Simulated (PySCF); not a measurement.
# C2H4O (triplet): what the fields show

| atom | x (Å) | y (Å) | z (Å) |
| --- | --- | --- | --- |
| C | 0.4713 | 0.4616 | -0.4991 |
| C | -0.8071 | -0.0543 | 0.0285 |
| O | 1.6445 | 0.4314 | 0.1322 |
| H | -1.0626 | 0.4092 | 1.0016 |
| H | -1.6233 | 0.1668 | -0.6741 |
| H | -0.7874 | -1.1528 | 0.1838 |
| H | 2.1946 | -0.2962 | -0.1957 |

Geometry: PBE0-D3(BJ)/def2-SVP.

These are results of UKS B3LYP, IGLO-III on C O, pcH-1 on H, non-relativistic, mean-field spin-orbit, GIAO in PySCF 2.14.0, density-fitted response routines, not measurements.

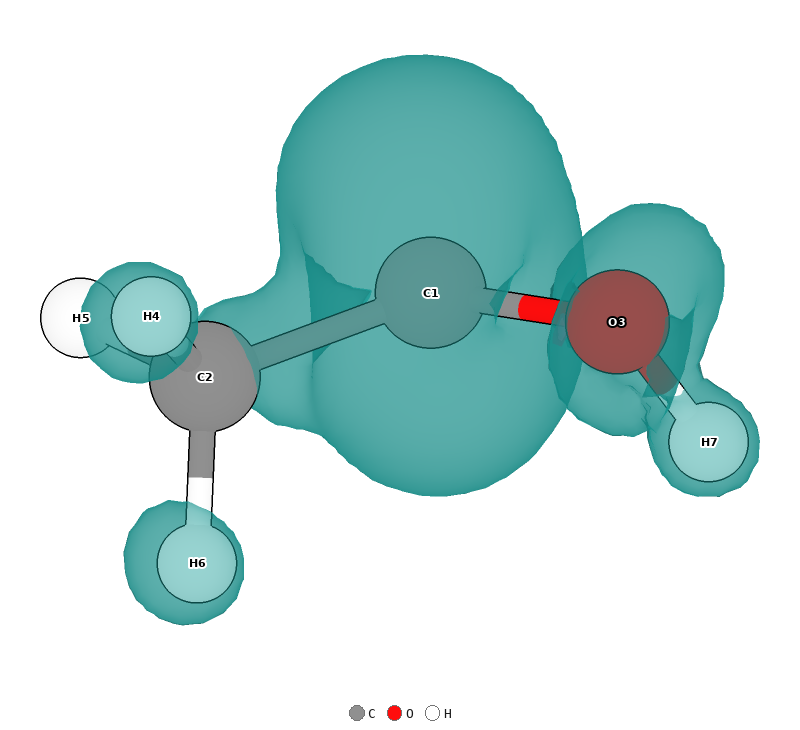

Figure 1. Isosurfaces of the spin density (α minus β) at +0.05 (teal) and −0.05 e/Å³ (pink), seen across its widest extent.

**Which atoms carry the spin?**

The unpaired spin (2 electrons) lies mostly on C1 (about 1.4), O3 (about 0.3) and C2 (about 0.2), in electrons by Hirshfeld's partition.

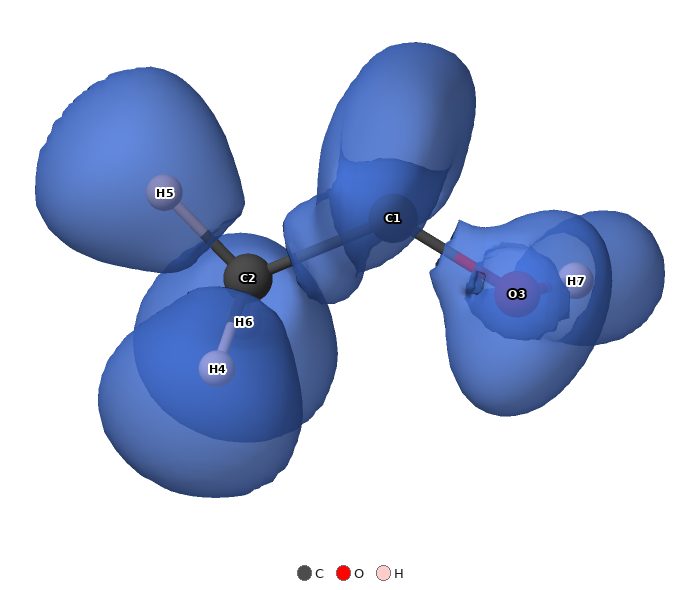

Figure 2. Isosurface of the ELF at 0.75 (blue), seen from one side. Only the valence region is drawn (cores and ρ < 0.01 e/Å³ removed).

**Where are the electrons localised?**

The surface consists of three regions around hydrogen nuclei, one region on C in which the atom's valence shell and bonds are merged and one joined region spread over several atoms (H, O), in which their bonds and any lone pairs are merged. Profiles from the grid: C–O (1.33 Å): the ELF peaks at about 0.90 between the atoms; a polar covalent bond. C–C (1.48 Å): the ELF peaks at about 0.95 between the atoms, as expected for a shared electron pair.

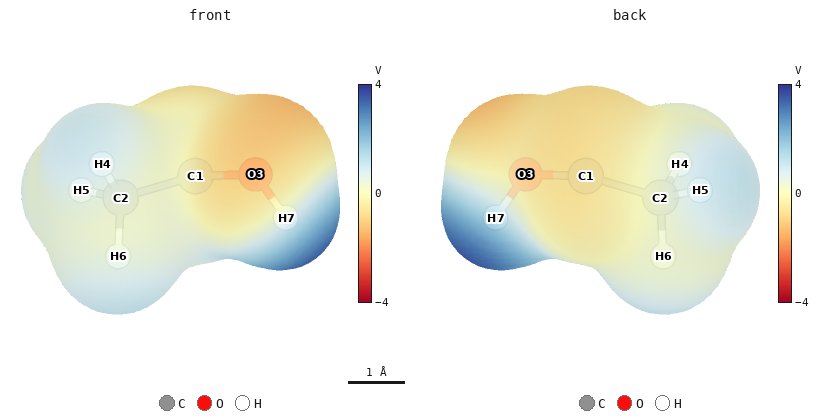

Figure 3. The electrostatic potential painted on the density surface at 0.004 e/bohr³, seen from the front and from behind; red is negative and blue positive.

**Describe the electrostatic potential map.**

The most negative region (about −1.3 V, or −30 kcal/mol for a unit charge) lies over O3, the most positive (about +3.4 V, or +78 kcal/mol for a unit charge) over H7. O3 is a likely acceptor of a hydrogen bond.

Cost: the PySCF run behind this (7 atoms in its input) needed 19 s on one thread of Arm Neoverse N1, with a peak memory of 0.41 GiB. The host was shared, so the time is rough.
